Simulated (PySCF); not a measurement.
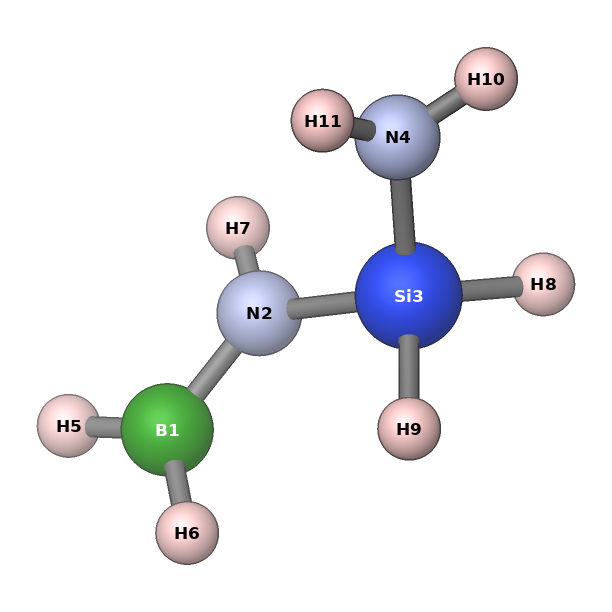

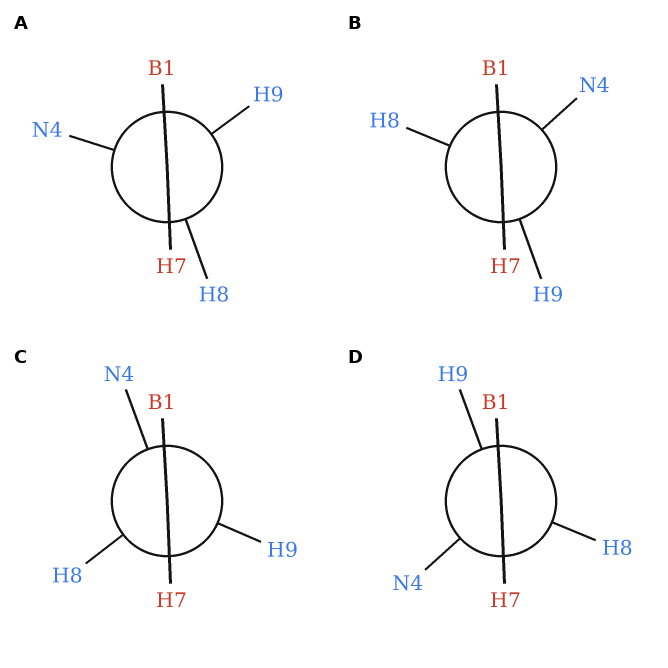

Depth is shown by fading: the farther an atom, the more it takes the colour of the background. Bonds that would overlap in a projection are set slightly apart. The geometry was computed by an optimisation with PBE0-D3(BJ)/def2-SVP. No frequency run is at hand to confirm it as a minimum.

Q: Which Newman projection shows the view along N2–Si3, with N2 in front?

A: D. The torsion angle B1–N2–Si3–N4 is −129°, anticlinal.

Run time: the PBE0-D3(BJ)/def2-SVP geometry optimisation behind this (11 atoms in its input) took 26 s of wall time on one thread of Arm Neoverse V2, with a peak memory of 0.39 GiB. The host was shared, so the time is rough.
